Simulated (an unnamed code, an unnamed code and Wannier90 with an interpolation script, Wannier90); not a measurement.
## Settings in Wannier-interpolated G0W0: GaN (honeycomb monolayer)

Aim: vary the Wannier model and the GW settings for GaN (honeycomb monolayer) and see what the interpolated bands lose.

Calculated with Wannier90 4.0.3; maximally localised Wannier functions from the overlaps of PBE states (plane waves, PAW).

## (1) The structure

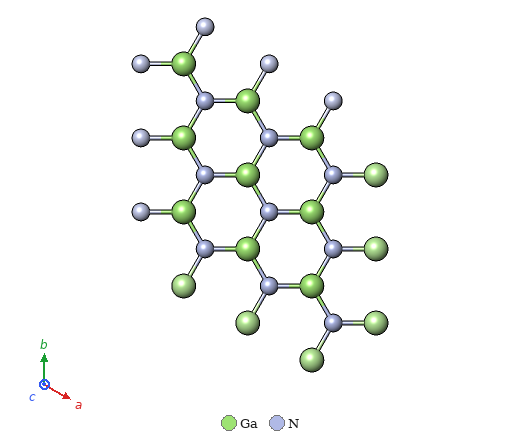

The starting structure, seen from above (gallium green, nitrogen light blue). 3×3×1 cells are drawn. Some periodic images of atoms are drawn too.

The cell holds 2 atoms: 1 Ga and 1 N. Cell: a = 3.212 Å, b = 3.212 Å, c = 23.200 Å, α = 90.0°, β = 90.0°, γ = 120.0°. Vacuum lies along c.

The structure was relaxed with PBE. The structure was generated from a model, not taken from a measurement. The runs that relaxed it are not among those shown.

## (2) Wannier model on 24×24×1, by Wannier90

Localised functions give a small Hamiltonian that interpolates between mesh points at no cost.

File w.win:

```
num_iter = 1200
conv_tol = 1.0e-8
conv_window = 5
dis_num_iter = 4000
dis_conv_tol = 1.0e-8
dis_mix_ratio = 0.7
write_hr = true
use_ws_distance = false
num_print_cycles = 50
! dft wannier90 interface
! projections by site (counted from 0) and shell: 0 4S, 0 4P, 1 2P
! states of the run's bands (counted from 1): 1-33
num_bands = 33
num_wann  = 7
dis_win_min = -11.52
dis_win_max = 10.59
dis_froz_min = -11.52
dis_froz_max = -0.24
guiding_centres = true
shell_list = 5 1

begin unit_cell_cart
Ang
       3.2121514812944487  -2.8867505049928965e-11                      0.0
      -1.6060757406222244        2.781804783619241                      0.0
                      0.0                      0.0                     23.2
end unit_cell_cart

begin atoms_frac
Ga        0.3333333333333333       0.6666666666666666                      0.5
N         0.6666666666666666       0.3333333333333333                      0.5
end atoms_frac

mp_grid = 24 24 1

[... the mesh's points ...]
```

Run with:

```
$ OMP_NUM_THREADS=1 mpirun -n 8 wannier90.x w > wannier90.x.log
```

Numbers of over 12 decimals in the logs are rounded to 6 here.

The log of the run:

```text
TEM
                                    ------

                              Lattice Vectors (Ang)
                    a_1     3.212151  -0.000000   0.000000
                    a_2    -1.606076   2.781805   0.000000
                    a_3     0.000000   0.000000  23.200000

                   Unit Cell Volume:     207.30542  (Ang^3)

                        Reciprocal-Space Vectors (Ang^-1)
                    b_1     1.956068   1.129336  -0.000000
                    b_2     0.000000   2.258672  -0.000000
                    b_3    -0.000000  -0.000000   0.270827

 *----------------------------------------------------------------------------*
 |   Site       Fractional Coordinate          Cartesian Coordinate (Ang)     |
 +----------------------------------------------------------------------------+
 | ga   1   0.33333   0.66667   0.50000   |    0.00000   1.85454  11.60000    |
 | n    1   0.66667   0.33333   0.50000   |    1.60608   0.92727  11.60000    |
 *----------------------------------------------------------------------------*
                                ------------
                                K-POINT GRID
                                ------------

             Grid size = 24 x 24 x  1      Total points =  576

 *---------------------------------- MAIN ------------------------------------*
 |  Number of Wannier Functions               :                 7             |
 |  Number of Objective Wannier Functions     :                 7             |
 |  Number of input Bloch states              :                33             |
 |  Output verbosity (1=low, 5=high)          :                 1             |
 |  Timing Level (1=low, 5=high)              :                 1             |
 |  Optimisation (0=memory, 3=speed)          :                 3             |
 |  Length Unit                               :               Ang             |
 |  Post-processing setup (write *.nnkp)      :                 F             |
 |  Using Gamma-only branch of algorithms     :                 F             |
 *----------------------------------------------------------------------------*
 *------------------------------- WANNIERISE ---------------------------------*
 |  Total number of iterations                :              1200             |
 |  Number of CG steps before reset           :                 5             |
 |  Trial step length for line search         :             2.000             |
 |  Convergence tolerence                     :         0.100E-07             |
 |  Convergence window                        :                 5             |
 |  Iterations between writing output         :                50             |
 |  Iterations between backing up to disk     :               100             |
 |  Write r^2_nm to file                      :                 F             |
[...]
Delta: O_D= -0.1925466E-02 O_OD= -0.7336743E-02 O_TOT= -0.9262209E-02 <-- DLTA
[...]
Cycle:    100
[...]
Sum of centres and spreads (  4.818227, 10.199505,-34.800000 )    18.56818181

[...]
Delta: O_D= -0.4080369E-04 O_OD= -0.1419353E-02 O_TOT= -0.1460157E-02 <-- DLTA
[...]
Cycle:    150
[...]
Delta: O_D=  0.1908491E-04 O_OD= -0.1297314E-03 O_TOT= -0.1106465E-03 <-- DLTA
[...]
Cycle:    200
[...]
Delta: O_D= -0.1267434E-05 O_OD= -0.4459751E-05 O_TOT= -0.5727185E-05 <-- DLTA
[...]
Cycle:    250
[...]
250    -0.466E-06     0.0007674361       18.5418485005       6.75  <-- CONV
        O_D=      0.0811389 O_OD=      4.0827803 O_TOT=     18.5418485 <-- SPRD
 Delta: O_D= -0.1469445E-06 O_OD= -0.3195066E-06 O_TOT= -0.4664511E-06 <-- DLTA
[...]
Cycle:    300
[...]
Sum of centres and spreads (  4.818227, 10.200005,-34.800000 )    18.54184188

    300    -0.175E-07     0.0001456228       18.5418418774       7.13  <-- CONV
        O_D=      0.0811392 O_OD=      4.0827733 O_TOT=     18.5418419 <-- SPRD
 Delta: O_D=  0.4746463E-08 O_OD= -0.2219830E-07 O_TOT= -0.1745184E-07 <-- DLTA
 ------------------------------------------------------------------------------

             <<<     Delta < 1.000E-08  over  5 iterations     >>>
             <<< Wannierisation convergence criteria satisfied >>>

 Final State
[...]
WF centre and spread    2  (  0.000000,  1.854537, 11.599991 )     4.58555207
[...]
WF centre and spread    5  (  1.606076,  0.927268, 11.600000 )     1.45005927
  WF centre and spread    6  (  1.606076,  0.985906,-11.600000 )     1.28151713
  WF centre and spread    7  (  1.606076,  0.876998,-11.600000 )     1.26640767
  Sum of centres and spreads (  4.818227, 10.200006,-34.800001 )    18.54184158

         Spreads (Ang^2)       Omega I      =    14.377929321
        ================       Omega D      =     0.081139341
                               Omega OD     =     4.082772921
    Final Spread (Ang^2)       Omega Total  =    18.541841582
 ------------------------------------------------------------------------------

 Writing checkpoint file w.chk... done

 *---------------------------------------------------------------------------*
 |                               PLOTTING                                    |
 *---------------------------------------------------------------------------*

 All done: wannier90 exiting
```

Numbers from this step:

* gauge-invariant spread: 14.38 Å²
* diagonal spread: 0.08114 Å²
* off-diagonal spread: 4.083 Å²
* total spread: 18.54 Å²
* disentanglement steps: 431
* r.m.s. interpolation error: 1.97e-4 eV
* r.m.s. error near the gap: 2.37e-4 eV

Near the gap the model misses directly solved bands by 0.2 meV r.m.s. and by 1 meV at most in the window tested. This tests the starting bands, not the corrections carried with them.

## (3) Wannier model on 24×24×1, by the program's own minimiser

This step: maximally localised Wannier functions, PBE, plane waves, PAW.

File input.yaml:

```yaml
crystal:
  lattice:
    - [3.2121514813, 0.0, 0.0]
    - [-1.6060757406, 2.7818047836, 0.0]
    - [0.0, 0.0, 23.2]
  atoms:
    - { symbol: Ga, position: [0.3333333333, 0.6666666667, 0.4999999355] }
    - { symbol: "N", position: [0.6666666667, 0.3333333333, 0.5000000645] }
  periodic: [true, true, false]
kpoints:
  mp_grid: { grid: [12, 12, 1] }
hamiltonian:
  xc: pbe
scf:
  occupations: { method: fixed }
  n_extra_bands: 101
output:
  wannier:
    kmesh: [24, 24, 1]
    projections:
      - { species: Ga, l: s, shell: 4 }
      - { species: Ga, l: p, shell: 4 }
      - { species: "N", l: p, shell: 2 }
    minimise: true
    write_hr: true
    seedname: w
    conv_tol: 1.0e-06
    max_iter: 20000
    stability_check: false
    disentanglement:
      window: [-11.52, 10.59]
      frozen_window: [-11.52, -0.24]
      conv_tol: 1.0e-08
```

Run with:

```
$ dft run input.yaml --threads 12 --pin off --max-ram 22118MiB --backend cpu --events-out ev --progress --plain --runs-dir out
```

The log of the run:

```text
Warning: the atoms were moved onto the symmetric positions of the space group found under crystal.symmetry.tolerance 1.0e-5 (fractional; no operation is sought that the atoms, as they stand in a round, miss by more than twice it, and no atom is moved by as much as it), and the run uses the moved positions. Before a round's move an operation carried an atom to 2.99e-6 Å from where it should land, the largest such dist [...]
scf.n_extra_bands = 101 over 9 filled bands (N_el = 18.0): the run solves 110 bands
Engine: dft, aarch64-unknown-linux-gnu
Pseudopotentials: kind: paw
Pseudopotential: Ga, paw, valence charge 13, recommended cutoff 420 eV (normal), Ga.paw
Pseudopotential: N, paw, valence charge 5, recommended cutoff 420 eV (normal), N.paw
Functional definition: PBE
  parameter kappa = 0.804
  parameter beta = 0.066725
  exchange = pbe_x(kappa = kappa, mu = beta*pi^2/3)
  correlation = pbe_c(beta = beta)
Crystal: 2 atoms, lattice volume = 207.305 Å³
Basis set: ecut = 420 eV, 4085 PW (Γ)
Bands: 110, of which v1, the nominal top of the filled ones, is band 9 counted from 1 (8 counted from 0)
Symmetry: 12 space group operations
Space group: P-6m2 (ITA 187), of the structure as read, at distance tolerance 5.9e-5 Å
k-points: 19 of 144 (time reversal used)
Non-local potential: Ga, projectors of the file, l = 0: 2, l = 1: 2, l = 2: 3, l = 3: 1
Non-local potential: N, projectors of the file, l = 0: 2, l = 1: 2, l = 2: 1
PAW form: soft (Blöchl's): semilocal exchange-correlation on the pseudo side does not see the compensation charge
PAW one-centre angular grid: Ga, 590 points (default); XC on 64 Gauss nodes
[...]
Harris-Foulkes:  -4167.206485 eV  (|F-HF|=3.77e-10)
Internal energy: -4167.206485 eV  (E = F + TS)
E sigma→0 (E₀):  -4167.206485 eV
Fermi energy:    -5.295311 eV
--- Per-component energies (eV) ---
  E_band       = -269.383110
  E_kinetic    = 244.505151
  E_local      = -19321.109414  (includes V_loc(G=0)·N_el)
  E_nonlocal   = 472.860469
  E_hartree    = 9450.390241
  E_xc         = -127.693983
  E_vxc        = -132.423744  (∫ρ·V_xc dr)
  E_paw        = -2118.376823  (= ΣΔE_a)
  E_vpaw       = -433.996253  (= ΣTr[D̂ρ^β])
  E_aug_tail   = -0.000032  (compensation charges beyond the density's cutoff)
  E_ewald      = 7232.217906
  E_smearing   = -0.000000  (= −TS)
  E_closure    = 0.000000  (closes the sum)
  Σ components = -4167.206485   (vs F -4167.206485, Δ=0.00e0)
--- Band table (eV; the first three rows and the last of 19) ---
  k-point 0: bands = [... 5 lower, -17.7600, -7.8633, -5.5951, -5.5951, -3.1413, -0.5257 (-0.5294°), -0.1436 (-0.1699°), 0.6228, ... 97 higher]
  k-point 1: bands = [... 5 lower, -17.7225, -7.7539, -6.2207, -5.7365, -2.6812, -0.4309 (-0.4339°), 0.0304 (-0.0021°), 0.7322, ... 97 higher]
  k-point 2: bands = [... 5 lower, -17.6045, -7.4584, -7.4369, -6.1014, -1.8911, -0.1842 (-0.1855°), 0.5053 (0.4570°), 1.0470, ... 97 higher]
  k-point 18: bands = [... 5 lower, -16.2288, -10.8445, -9.5390, -5.2953, -0.2262, 2.0836, 3.5787, 4.0432, ... 97 higher]
  ° read free of the cell's end (the report's vacuum.weakly_bound_levels)
Wannier search: line search 1 of at most 20000: gauge-dependent spread (as the search counts it) 5.8355843 Å², largest recent change 2.9e-1 Å² against conv_tol 1.0e-6 Å², 0 stops escaped
Wannier search: line search 100 of at most 20000: gauge-dependent spread (as the search counts it) 4.1904656 Å², largest recent change 1.5e-3 Å² against conv_tol 1.0e-6 Å², 0 stops escaped
Wannier search: line search 200 of at most 20000: gauge-dependent spread (as the search counts it) 4.1642401 Å², largest recent change 8.7e-6 Å² against conv_tol 1.0e-6 Å², 0 stops escaped
[key lines of the parts left out:]
SCF converged after 7 iterations
Free energy (F): -4167.206485 eV
```

It took 30 s on 12 threads; peak memory 4.7 GiB.

Reading the cycles: dr2 is the Hartree energy of the density residual (eV), the measure of convergence; HF is the Harris–Foulkes estimate of the energy, which meets the free energy F at convergence.

Numbers from this step:

| Property | Result |
| --- | --- |
| gauge-invariant spread | 14.38 Å² |
| diagonal spread | 0.08115 Å² |
| off-diagonal spread | 4.083 Å² |
| total spread | 18.54 Å² |
| least projectability | 0.2533 |
| localisation steps | 239 |
| disentanglement steps | 652 |
| r.m.s. interpolation error | 1.97e-4 eV |
| r.m.s. error near the gap | 2.38e-4 eV |

Near the gap the model misses directly solved bands by 0.2 meV r.m.s. and by 1 meV at most in the window tested. This tests the starting bands, not the corrections carried with them.

Frozen up to 5.05 eV; above it the model need not follow the bands. The electronic bands at the labelled points (eV, zero at the valence-band top; v1 is the highest filled band, c1 the lowest empty one):

```csv
point,v3,v2,v1,c1,c2,c3,c4
Γ,-2.57,-0.30,-0.30,2.15,4.77,10.93,10.93
M,-6.07,-2.08,-0.34,4.77,5.26,8.60,15.39
K,-5.55,-4.24,0.00,5.07,7.39,9.46,11.19
Γ,-2.57,-0.30,-0.30,2.15,4.77,10.93,10.93
```

The same for Kohn-Sham, solved directly:

```csv
point,v3,v2,v1,c1,c2,c3,c4
Γ,-2.57,-0.30,-0.30,2.15,4.77,5.15,5.92
M,-6.07,-2.08,-0.34,4.77,5.23,8.25,9.23
K,-5.55,-4.24,0.00,5.07,7.38,8.87,9.34
Γ,-2.57,-0.30,-0.30,2.15,4.77,5.15,5.92
```

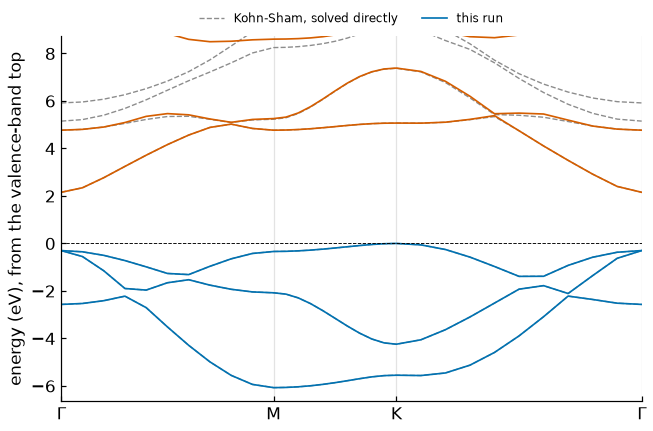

Electronic bands along the path; lines of filled and empty bands in two colours; dashed: Kohn-Sham, solved directly.

## (4) Wannier model on 12×12×1, by Wannier90

This step: maximally localised Wannier functions from the overlaps of PBE states (plane waves, PAW).

Edit w.win of step 2 so:

```diff
@@ -11,4 +11,4 @@
 ! projections by site (counted from 0) and shell: 0 4S, 0 4P, 1 2P
-! states of the run's bands (counted from 1): 1-33
-num_bands = 33
+! states of the run's bands (counted from 1): 1-32
+num_bands = 32
 num_wann  = 7
@@ -19,3 +19,3 @@
 guiding_centres = true
-shell_list = 5 1
+shell_list = 2 1
 
@@ -33,3 +33,3 @@
 
-mp_grid = 24 24 1
+mp_grid = 12 12 1
```

Run with:

```
$ OMP_NUM_THREADS=1 mpirun -n 8 wannier90.x w > wannier90.x.log
```

The log of the run:

```text
[banner, memory and clock lines left out]
TEM
                                    ------

                              Lattice Vectors (Ang)
                    a_1     3.212151  -0.000000   0.000000
                    a_2    -1.606076   2.781805   0.000000
                    a_3     0.000000   0.000000  23.200000

                   Unit Cell Volume:     207.30542  (Ang^3)

                        Reciprocal-Space Vectors (Ang^-1)
                    b_1     1.956068   1.129336  -0.000000
                    b_2     0.000000   2.258672  -0.000000
                    b_3    -0.000000  -0.000000   0.270827

 *----------------------------------------------------------------------------*
 |   Site       Fractional Coordinate          Cartesian Coordinate (Ang)     |
 +----------------------------------------------------------------------------+
 | ga   1   0.33333   0.66667   0.50000   |    0.00000   1.85454  11.60000    |
 | n    1   0.66667   0.33333   0.50000   |    1.60608   0.92727  11.60000    |
 *----------------------------------------------------------------------------*
                                ------------
                                K-POINT GRID
                                ------------

             Grid size = 12 x 12 x  1      Total points =  144

 *---------------------------------- MAIN ------------------------------------*
 |  Number of Wannier Functions               :                 7             |
 |  Number of Objective Wannier Functions     :                 7             |
 |  Number of input Bloch states              :                32             |
 |  Output verbosity (1=low, 5=high)          :                 1             |
 |  Timing Level (1=low, 5=high)              :                 1             |
[...]
O_D=      0.0781823 O_OD=      4.0450073 O_TOT=     17.7193752 <-- SPRD
 Delta: O_D= -0.4416697E-05 O_OD= -0.5035926E-04 O_TOT= -0.5477595E-04 <-- DLTA

             <<<     Delta < 1.000E-08  over  5 iterations     >>>
             <<< Wannierisation convergence criteria satisfied >>>

 Final State
[...]
WF centre and spread    2  (  0.000000,  1.854537,-11.599998 )     4.53502951
[...]
WF centre and spread    5  (  1.606076,  0.927268,-11.600000 )     1.43512195
  WF centre and spread    6  (  1.606076,  0.986319, 11.600000 )     1.23147030
  WF centre and spread    7  (  1.606076,  0.876605, 11.600000 )     1.21899257
  Sum of centres and spreads (  4.818227, 10.200154, 34.800000 )    17.71920172

         Spreads (Ang^2)       Omega I      =    13.596185619
        ================       Omega D      =     0.078178302
                               Omega OD     =     4.044837797
    Final Spread (Ang^2)       Omega Total  =    17.719201718

 Writing checkpoint file w.chk... done

 *---------------------------------------------------------------------------*
 |                               PLOTTING                                    |
 *---------------------------------------------------------------------------*

 All done: wannier90 exiting
```

This step gave:

```
gauge-invariant spread     : 13.60 Å²
diagonal spread            : 0.07818 Å²
off-diagonal spread        : 4.045 Å²
total spread               : 17.72 Å²
disentanglement steps      : 125
r.m.s. interpolation error : 0.001282 eV
r.m.s. error near the gap  : 0.001641 eV
```

Near the gap the model misses directly solved bands by 1.6 meV r.m.s. and by 7 meV at most in the window tested. This tests the starting bands, not the corrections carried with them.

Frozen up to 5.05 eV; above it the model need not follow the bands. Electronic bands along the path, in eV, zero at the valence-band top; v1 is the highest filled band, c1 the lowest empty one:

```csv
point,v3,v2,v1,c1,c2,c3,c4
Γ,-2.57,-0.30,-0.30,2.15,4.77,10.93,10.93
M,-6.07,-2.08,-0.34,4.77,5.26,8.65,15.39
K,-5.55,-4.24,0.00,5.07,7.38,9.49,11.31
Γ,-2.57,-0.30,-0.30,2.15,4.77,10.93,10.93
```

The same for Kohn-Sham, solved directly:

```csv
point,v3,v2,v1,c1,c2,c3,c4
Γ,-2.57,-0.30,-0.30,2.15,4.77,5.15,5.92
M,-6.07,-2.08,-0.34,4.77,5.23,8.25,9.23
K,-5.55,-4.24,0.00,5.07,7.38,8.87,9.34
Γ,-2.57,-0.30,-0.30,2.15,4.77,5.15,5.92
```

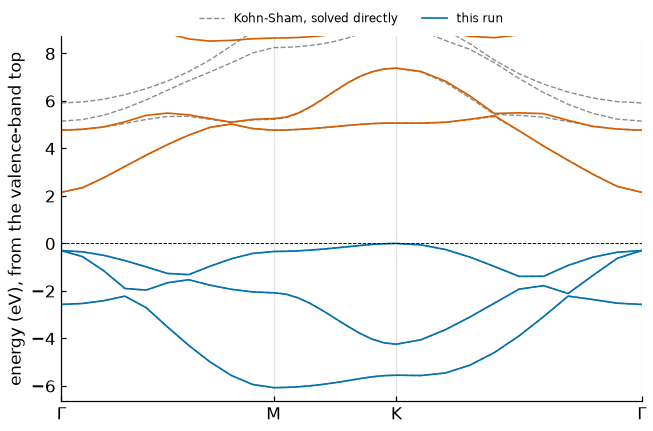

Electronic bands along the path; lines of filled and empty bands in two colours; dashed: Kohn-Sham, solved directly.

(Part 1 of 2 ends here.)

[Paths, hosts, dates, memory and timing lines, banners, echoed tables and standing remarks are left out of the program output.]

[Logs are printed without paths, hosts, clocks, repeated set-up lines and the standing remarks that a program may print on its own settings, such as how far it seeks lower states.]

[Runs of the session that timed out or met a known fault of the program may be left out.]

[Hosts, paths, dates, database ids (printed as entryN), source tags and the programs' standing remarks are cut or masked in the printed files.]
